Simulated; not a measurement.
## C₂H₉NSi₂: molecular dynamics (part 1 of 4)

- system: C₂H₉NSi₂
- method: UKS PBE0-D4/STO-3G

It belongs to a series of runs on one base structure; here: dynamics from the start. Figures and captions count atoms from 1; the log counts them from 0 in places.

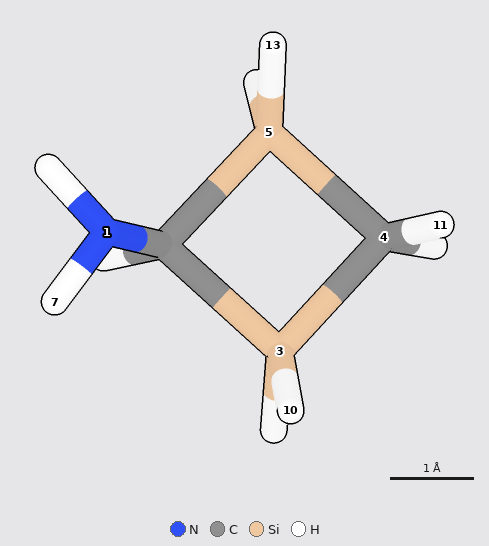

Fig. 1: The structure as given in the input (stick view, seen at a tilt; atoms are numbered from 1 in the order of the input). Bond lengths as drawn: C–H 1.09 to 1.10 Å, C–N 1.51 Å, C–Si 1.88 to 1.90 Å, H–N 1.06 Å and H–Si 1.45 Å.

## Key numbers

```csv
quantity,value
outcome,finished
mean temperature over the second half,1373 K
trajectory,"352 steps, 176 fs"
ensemble,nvt_langevin
temperature in the input,1500.0 K
time step,0.5 fs
potential energy (last step),−19226.0140 eV
mean-field energy (last step),−19225.7119 eV
largest force (length of the vector) (last step),6.089 eV/Å
hardware,"1 thread of Arm Neoverse V1, 24 GiB of memory available, shared host"
wall time,28 min
peak memory,0.16 GiB
```

## Remarks

So short a trajectory is not equilibrated. The logged temperature at the start can lie below the typed one, since it is counted over all degrees of freedom.

## The input
```yaml
crystal:
  periodic: [false, false, false]
  atoms:
    - { symbol: "N", position_ang: [-0.035033, 2.025335, -0.338602] }
    - { symbol: C, position_ang: [-0.603585, 0.715461, 0.159854] }
    - { symbol: Si, position_ang: [0.612453, -0.258662, 1.252132] }
    - { symbol: C, position_ang: [0.748156, -1.592998, -0.070956] }
    - { symbol: Si, position_ang: [-0.511543, -0.678383, -1.132138] }
    - { symbol: H, position_ang: [-0.776321, 2.429036, -0.976799] }
    - { symbol: H, position_ang: [-0.08789, 2.686816, 0.485641] }
    - { symbol: H, position_ang: [-1.604798, 0.828594, 0.611519] }
    - { symbol: H, position_ang: [0.023549, -0.723551, 2.489437] }
    - { symbol: H, position_ang: [1.839508, 0.444654, 1.552169] }
    - { symbol: H, position_ang: [1.738258, -1.669113, -0.524346] }
    - { symbol: H, position_ang: [0.444322, -2.591672, 0.248243] }
    - { symbol: H, position_ang: [-0.039019, -0.255068, -2.431328] }
    - { symbol: H, position_ang: [-1.760958, -1.389649, -1.296126] }
magnetization:
  spin_polarized: true
basis:
  gaussian: { orbitals: STO-3G }
hamiltonian:
  xc: pbe0
  dispersion: d4
md:
  timestep: 0.5
  n_steps: 352
  ensemble: nvt_langevin
  temperature: 1500.0
  initial_velocities: maxwell_boltzmann
  seed: 129234
  friction: 0.02
```

Run as:
```bash
dft run input.yaml --threads 1 --pin off --max-ram 2048MiB --backend cpu --events-out ev --progress --plain --runs-dir out
```

## Log
```
Engine: dft, aarch64-unknown-linux-gnu
Functional definition: PBE0
  parameter a = 0.25
  parameter kappa = 0.804
  parameter beta = 0.06672455060314922
  exchange = (1 - a)*pbe_x(kappa = kappa, mu = beta*pi^2/3) + a*exact_x
  correlation = pbe_c(beta = beta)
590 factors; integrals over basis functions are off by at most 1.0e-5 eV
mean field evaluation 1: about -19226.1808 eV, gradient 1.6e1 eV
mean field evaluation 2: about -19226.8072 eV, gradient 1.2e1 eV
mean field evaluation 4: about -19227.7681 eV, gradient 3.2e-1 eV
mean field evaluation 8: about -19227.7231 eV, gradient 9.5e-3 eV
mean field -19227.72307322 eV, -706.6057899219 hartree, gradient 2.6e-5 eV, S^2 0.000000; 0 other end points of the search recorded, 0 dependent functions left out
the calculation of the forces begins
reference -19227.72309268 eV, -706.6057906371 hartree; 28, 28 occupied and 14, 14 virtual orbitals, 590 factors
md step     0: t =     0.00 fs  T =  1392.9 K  F+E_penalty+E_count = -19228.02513474 eV  E_kin = 2.520570 eV  (23 SCF iters)
these checks for a lower state are left out or cut short: starts, cluster_reference, orbital_swaps, neighbouring_geometries, increment
590 factors; integrals over basis functions are off by at most 1.0e-5 eV
mean field evaluation 16: about -19227.6665 eV, gradient 9.9e-2 eV
mean field -19227.66660360 eV, -706.6037147019 hartree, gradient 7.3e-6 eV, S^2 0.000000; 0 other end points of the search recorded, 0 dependent functions left out
the calculation of the forces begins
reference -19227.66662310 eV, -706.6037154183 hartree; 28, 28 occupied and 14, 14 virtual orbitals, 590 factors
md step     1: t =     0.50 fs  T =  1322.9 K  F+E_penalty+E_count = -19227.96911331 eV  E_kin = 2.394027 eV  (26 SCF iters, 3 dispersion substeps)
[... from here on the SCF iterations and repeated set-up lines of each step are left out, up to the last step ...]
md step     2: t =     1.00 fs  T =  1170.0 K  F+E_penalty+E_count = -19227.81450243 eV  E_kin = 2.117230 eV  (26 SCF iters, 3 dispersion substeps)
md step     3: t =     1.50 fs  T =  1144.5 K  F+E_penalty+E_count = -19227.60175621 eV  E_kin = 2.071078 eV  (26 SCF iters, 3 dispersion substeps)
md step     4: t =     2.00 fs  T =  1056.9 K  F+E_penalty+E_count = -19227.37747850 eV  E_kin = 1.912603 eV  (25 SCF iters, 3 dispersion substeps)
md step     5: t =     2.50 fs  T =   953.2 K  F+E_penalty+E_count = -19227.18912525 eV  E_kin = 1.724930 eV  (24 SCF iters, 3 dispersion substeps)
md step     6: t =     3.00 fs  T =   885.4 K  F+E_penalty+E_count = -19227.06928009 eV  E_kin = 1.602334 eV  (27 SCF iters, 3 dispersion substeps)
md step     7: t =     3.50 fs  T =   820.7 K  F+E_penalty+E_count = -19227.02240397 eV  E_kin = 1.485127 eV  (26 SCF iters, 3 dispersion substeps)
md step     8: t =     4.00 fs  T =   779.4 K  F+E_penalty+E_count = -19227.01801597 eV  E_kin = 1.410467 eV  (26 SCF iters, 3 dispersion substeps)
md step     9: t =     4.50 fs  T =   782.6 K  F+E_penalty+E_count = -19227.00937748 eV  E_kin = 1.416227 eV  (27 SCF iters, 3 dispersion substeps)
md step    10: t =     5.00 fs  T =   722.6 K  F+E_penalty+E_count = -19226.97476721 eV  E_kin = 1.307672 eV  (26 SCF iters, 3 dispersion substeps)
md step    11: t =     5.50 fs  T =   665.8 K  F+E_penalty+E_count = -19226.91044615 eV  E_kin = 1.204896 eV  (26 SCF iters, 3 dispersion substeps)
md step    12: t =     6.00 fs  T =   671.4 K  F+E_penalty+E_count = -19226.82306267 eV  E_kin = 1.214905 eV  (26 SCF iters, 3 dispersion substeps)
md step    13: t =     6.50 fs  T =   649.7 K  F+E_penalty+E_count = -19226.73627643 eV  E_kin = 1.175719 eV  (27 SCF iters, 3 dispersion substeps)
md step    14: t =     7.00 fs  T =   698.7 K  F+E_penalty+E_count = -19226.66268195 eV  E_kin = 1.264350 eV  (26 SCF iters, 3 dispersion substeps)
md step    15: t =     7.50 fs  T =   657.0 K  F+E_penalty+E_count = -19226.60589370 eV  E_kin = 1.188964 eV  (27 SCF iters, 3 dispersion substeps)
md step    16: t =     8.00 fs  T =   606.1 K  F+E_penalty+E_count = -19226.57682887 eV  E_kin = 1.096845 eV  (27 SCF iters, 3 dispersion substeps)
md step    17: t =     8.50 fs  T =   590.1 K  F+E_penalty+E_count = -19226.58348262 eV  E_kin = 1.067903 eV  (25 SCF iters, 3 dispersion substeps)
md step    18: t =     9.00 fs  T =   642.6 K  F+E_penalty+E_count = -19226.63813796 eV  E_kin = 1.162861 eV  (27 SCF iters, 3 dispersion substeps)
md step    19: t =     9.50 fs  T =   648.8 K  F+E_penalty+E_count = -19226.72594405 eV  E_kin = 1.174064 eV  (27 SCF iters, 3 dispersion substeps)
md step    20: t =    10.00 fs  T =   720.0 K  F+E_penalty+E_count = -19226.81788928 eV  E_kin = 1.302972 eV  (27 SCF iters, 3 dispersion substeps)
md step    21: t =    10.50 fs  T =   859.7 K  F+E_penalty+E_count = -19226.90982253 eV  E_kin = 1.555703 eV  (26 SCF iters, 3 dispersion substeps)
md step    22: t =    11.00 fs  T =   903.9 K  F+E_penalty+E_count = -19226.98559544 eV  E_kin = 1.635675 eV  (26 SCF iters, 3 dispersion substeps)
md step    23: t =    11.50 fs  T =   863.2 K  F+E_penalty+E_count = -19227.03177663 eV  E_kin = 1.562101 eV  (26 SCF iters, 3 dispersion substeps)
md step    24: t =    12.00 fs  T =   888.6 K  F+E_penalty+E_count = -19227.04335690 eV  E_kin = 1.608105 eV  (26 SCF iters, 3 dispersion substeps)
md step    25: t =    12.50 fs  T =   838.4 K  F+E_penalty+E_count = -19227.01376512 eV  E_kin = 1.517241 eV  (26 SCF iters, 3 dispersion substeps)
md step    26: t =    13.00 fs  T =   852.4 K  F+E_penalty+E_count = -19226.95163976 eV  E_kin = 1.542462 eV  (26 SCF iters, 3 dispersion substeps)
md step    27: t =    13.50 fs  T =   834.1 K  F+E_penalty+E_count = -19226.86953732 eV  E_kin = 1.509359 eV  (26 SCF iters, 3 dispersion substeps)
md step    28: t =    14.00 fs  T =   771.4 K  F+E_penalty+E_count = -19226.78797000 eV  E_kin = 1.396034 eV  (27 SCF iters, 3 dispersion substeps)
md step    29: t =    14.50 fs  T =   788.0 K  F+E_penalty+E_count = -19226.73564507 eV  E_kin = 1.426028 eV  (26 SCF iters, 3 dispersion substeps)
md step    30: t =    15.00 fs  T =   792.8 K  F+E_penalty+E_count = -19226.72563838 eV  E_kin = 1.434767 eV  (27 SCF iters, 3 dispersion substeps)
md step    31: t =    15.50 fs  T =   901.7 K  F+E_penalty+E_count = -19226.73905331 eV  E_kin = 1.631767 eV  (26 SCF iters, 3 dispersion substeps)
md step    32: t =    16.00 fs  T =   911.6 K  F+E_penalty+E_count = -19226.75102318 eV  E_kin = 1.649630 eV  (28 SCF iters, 3 dispersion substeps)
md step    33: t =    16.50 fs  T =   954.5 K  F+E_penalty+E_count = -19226.73639924 eV  E_kin = 1.727224 eV  (27 SCF iters, 3 dispersion substeps)
md step    34: t =    17.00 fs  T =  1061.6 K  F+E_penalty+E_count = -19226.68940270 eV  E_kin = 1.921145 eV  (28 SCF iters, 3 dispersion substeps)
md step    35: t =    17.50 fs  T =  1041.3 K  F+E_penalty+E_count = -19226.60568553 eV  E_kin = 1.884448 eV  (27 SCF iters, 3 dispersion substeps)
md step    36: t =    18.00 fs  T =  1007.8 K  F+E_penalty+E_count = -19226.49694900 eV  E_kin = 1.823790 eV  (26 SCF iters, 3 dispersion substeps)
md step    37: t =    18.50 fs  T =   852.6 K  F+E_penalty+E_count = -19226.37616767 eV  E_kin = 1.542850 eV  (28 SCF iters, 3 dispersion substeps)
md step    38: t =    19.00 fs  T =   851.7 K  F+E_penalty+E_count = -19226.24750812 eV  E_kin = 1.541189 eV  (28 SCF iters, 3 dispersion substeps)
md step    39: t =    19.50 fs  T =   851.3 K  F+E_penalty+E_count = -19226.13594202 eV  E_kin = 1.540486 eV  (28 SCF iters, 3 dispersion substeps)
md step    40: t =    20.00 fs  T =   869.3 K  F+E_penalty+E_count = -19226.06426091 eV  E_kin = 1.573203 eV  (28 SCF iters, 3 dispersion substeps)
md step    41: t =    20.50 fs  T =   872.9 K  F+E_penalty+E_count = -19226.02374476 eV  E_kin = 1.579622 eV  (28 SCF iters, 3 dispersion substeps)
md step    42: t =    21.00 fs  T =   918.9 K  F+E_penalty+E_count = -19226.01481793 eV  E_kin = 1.662900 eV  (28 SCF iters, 3 dispersion substeps)
md step    43: t =    21.50 fs  T =   949.5 K  F+E_penalty+E_count = -19226.03010631 eV  E_kin = 1.718231 eV  (28 SCF iters, 3 dispersion substeps)
md step    44: t =    22.00 fs  T =   988.9 K  F+E_penalty+E_count = -19226.06900214 eV  E_kin = 1.789547 eV  (28 SCF iters, 3 dispersion substeps)
md step    45: t =    22.50 fs  T =  1062.4 K  F+E_penalty+E_count = -19226.14674671 eV  E_kin = 1.922607 eV  (28 SCF iters, 3 dispersion substeps)
md step    46: t =    23.00 fs  T =  1173.5 K  F+E_penalty+E_count = -19226.25490964 eV  E_kin = 2.123575 eV  (28 SCF iters, 3 dispersion substeps)
md step    47: t =    23.50 fs  T =  1252.3 K  F+E_penalty+E_count = -19226.36554295 eV  E_kin = 2.266284 eV  (27 SCF iters, 3 dispersion substeps)
md step    48: t =    24.00 fs  T =  1341.3 K  F+E_penalty+E_count = -19226.46222554 eV  E_kin = 2.427250 eV  (27 SCF iters, 3 dispersion substeps)
md step    49: t =    24.50 fs  T =  1336.8 K  F+E_penalty+E_count = -19226.54353325 eV  E_kin = 2.419046 eV  (28 SCF iters, 3 dispersion substeps)
md step    50: t =    25.00 fs  T =  1400.4 K  F+E_penalty+E_count = -19226.59351305 eV  E_kin = 2.534132 eV  (28 SCF iters, 3 dispersion substeps)
md step    51: t =    25.50 fs  T =  1438.1 K  F+E_penalty+E_count = -19226.59779164 eV  E_kin = 2.602460 eV  (28 SCF iters, 3 dispersion substeps)
md step    52: t =    26.00 fs  T =  1420.1 K  F+E_penalty+E_count = -19226.56255800 eV  E_kin = 2.569886 eV  (28 SCF iters, 3 dispersion substeps)
md step    53: t =    26.50 fs  T =  1470.8 K  F+E_penalty+E_count = -19226.50519490 eV  E_kin = 2.661543 eV  (28 SCF iters, 3 dispersion substeps)
md step    54: t =    27.00 fs  T =  1454.0 K  F+E_penalty+E_count = -19226.43331203 eV  E_kin = 2.631232 eV  (27 SCF iters, 3 dispersion substeps)
md step    55: t =    27.50 fs  T =  1317.7 K  F+E_penalty+E_count = -19226.36282958 eV  E_kin = 2.384544 eV  (24 SCF iters, 3 dispersion substeps)
md step    56: t =    28.00 fs  T =  1241.7 K  F+E_penalty+E_count = -19226.31576733 eV  E_kin = 2.247090 eV  (28 SCF iters, 3 dispersion substeps)
md step    57: t =    28.50 fs  T =  1306.6 K  F+E_penalty+E_count = -19226.28622069 eV  E_kin = 2.364556 eV  (28 SCF iters, 3 dispersion substeps)
md step    58: t =    29.00 fs  T =  1330.7 K  F+E_penalty+E_count = -19226.25320041 eV  E_kin = 2.408121 eV  (28 SCF iters, 3 dispersion substeps)
md step    59: t =    29.50 fs  T =  1406.2 K  F+E_penalty+E_count = -19226.19262112 eV  E_kin = 2.544751 eV  (27 SCF iters, 3 dispersion substeps)
md step    60: t =    30.00 fs  T =  1326.4 K  F+E_penalty+E_count = -19226.07888822 eV  E_kin = 2.400395 eV  (28 SCF iters, 3 dispersion substeps)
md step    61: t =    30.50 fs  T =  1263.4 K  F+E_penalty+E_count = -19225.91627314 eV  E_kin = 2.286229 eV  (28 SCF iters, 3 dispersion substeps)
md step    62: t =    31.00 fs  T =  1191.2 K  F+E_penalty+E_count = -19225.72091508 eV  E_kin = 2.155651 eV  (28 SCF iters, 3 dispersion substeps)
md step    63: t =    31.50 fs  T =  1062.6 K  F+E_penalty+E_count = -19225.52627600 eV  E_kin = 1.922997 eV  (28 SCF iters, 3 dispersion substeps)
md step    64: t =    32.00 fs  T =   929.2 K  F+E_penalty+E_count = -19225.36401985 eV  E_kin = 1.681553 eV  (28 SCF iters, 3 dispersion substeps)
md step    65: t =    32.50 fs  T =   837.2 K  F+E_penalty+E_count = -19225.24057875 eV  E_kin = 1.515012 eV  (28 SCF iters, 3 dispersion substeps)
md step    66: t =    33.00 fs  T =   813.2 K  F+E_penalty+E_count = -19225.15170884 eV  E_kin = 1.471647 eV  (28 SCF iters, 3 dispersion substeps)
md step    67: t =    33.50 fs  T =   799.9 K  F+E_penalty+E_count = -19225.10753205 eV  E_kin = 1.447494 eV  (28 SCF iters, 3 dispersion substeps)
md step    68: t =    34.00 fs  T =   807.0 K  F+E_penalty+E_count = -19225.10681336 eV  E_kin = 1.460439 eV  (28 SCF iters, 3 dispersion substeps)
md step    69: t =    34.50 fs  T =   807.0 K  F+E_penalty+E_count = -19225.12299684 eV  E_kin = 1.460406 eV  (28 SCF iters, 3 dispersion substeps)
md step    70: t =    35.00 fs  T =   805.9 K  F+E_penalty+E_count = -19225.14888119 eV  E_kin = 1.458340 eV  (28 SCF iters, 3 dispersion substeps)
md step    71: t =    35.50 fs  T =   761.9 K  F+E_penalty+E_count = -19225.20373567 eV  E_kin = 1.378810 eV  (28 SCF iters, 3 dispersion substeps)
md step    72: t =    36.00 fs  T =   843.2 K  F+E_penalty+E_count = -19225.29610723 eV  E_kin = 1.525826 eV  (28 SCF iters, 3 dispersion substeps)
md step    73: t =    36.50 fs  T =   920.3 K  F+E_penalty+E_count = -19225.39892769 eV  E_kin = 1.665404 eV  (26 SCF iters, 3 dispersion substeps)
md step    74: t =    37.00 fs  T =   962.8 K  F+E_penalty+E_count = -19225.49897306 eV  E_kin = 1.742362 eV  (28 SCF iters, 3 dispersion substeps)
md step    75: t =    37.50 fs  T =  1060.1 K  F+E_penalty+E_count = -19225.60834870 eV  E_kin = 1.918416 eV  (27 SCF iters, 3 dispersion substeps)
md step    76: t =    38.00 fs  T =  1122.9 K  F+E_penalty+E_count = -19225.72148627 eV  E_kin = 2.031976 eV  (27 SCF iters, 3 dispersion substeps)
md step    77: t =    38.50 fs  T =  1188.4 K  F+E_penalty+E_count = -19225.80337079 eV  E_kin = 2.150663 eV  (27 SCF iters, 3 dispersion substeps)
md step    78: t =    39.00 fs  T =  1243.1 K  F+E_penalty+E_count = -19225.83439501 eV  E_kin = 2.249509 eV  (27 SCF iters, 3 dispersion substeps)
md step    79: t =    39.50 fs  T =  1253.2 K  F+E_penalty+E_count = -19225.82198815 eV  E_kin = 2.267782 eV  (27 SCF iters, 3 dispersion substeps)
md step    80: t =    40.00 fs  T =  1354.5 K  F+E_penalty+E_count = -19225.77994689 eV  E_kin = 2.451192 eV  (26 SCF iters, 3 dispersion substeps)
md step    81: t =    40.50 fs  T =  1372.6 K  F+E_penalty+E_count = -19225.72506895 eV  E_kin = 2.483919 eV  (26 SCF iters, 3 dispersion substeps)
md step    82: t =    41.00 fs  T =  1438.6 K  F+E_penalty+E_count = -19225.71152445 eV  E_kin = 2.603331 eV  (26 SCF iters, 3 dispersion substeps)
md step    83: t =    41.50 fs  T =  1440.2 K  F+E_penalty+E_count = -19225.76950360 eV  E_kin = 2.606232 eV  (27 SCF iters, 3 dispersion substeps)
md step    84: t =    42.00 fs  T =  1464.1 K  F+E_penalty+E_count = -19225.89502230 eV  E_kin = 2.649488 eV  (27 SCF iters, 3 dispersion substeps)
md step    85: t =    42.50 fs  T =  1457.1 K  F+E_penalty+E_count = -19226.05904840 eV  E_kin = 2.636749 eV  (27 SCF iters, 3 dispersion substeps)
md step    86: t =    43.00 fs  T =  1521.3 K  F+E_penalty+E_count = -19226.22337133 eV  E_kin = 2.752998 eV  (27 SCF iters, 3 dispersion substeps)
md step    87: t =    43.50 fs  T =  1549.8 K  F+E_penalty+E_count = -19226.34062870 eV  E_kin = 2.804639 eV  (27 SCF iters, 3 dispersion substeps)
md step    88: t =    44.00 fs  T =  1435.8 K  F+E_penalty+E_count = -19226.38642867 eV  E_kin = 2.598228 eV  (26 SCF iters, 3 dispersion substeps)
md step    89: t =    44.50 fs  T =  1485.9 K  F+E_penalty+E_count = -19226.38880337 eV  E_kin = 2.688951 eV  (26 SCF iters, 3 dispersion substeps)
md step    90: t =    45.00 fs  T =  1383.5 K  F+E_penalty+E_count = -19226.34992812 eV  E_kin = 2.503633 eV  (26 SCF iters, 3 dispersion substeps)
md step    91: t =    45.50 fs  T =  1219.5 K  F+E_penalty+E_count = -19226.27324452 eV  E_kin = 2.206876 eV  (26 SCF iters, 3 dispersion substeps)
md step    92: t =    46.00 fs  T =  1132.6 K  F+E_penalty+E_count = -19226.15690837 eV  E_kin = 2.049591 eV  (25 SCF iters, 3 dispersion substeps)
```
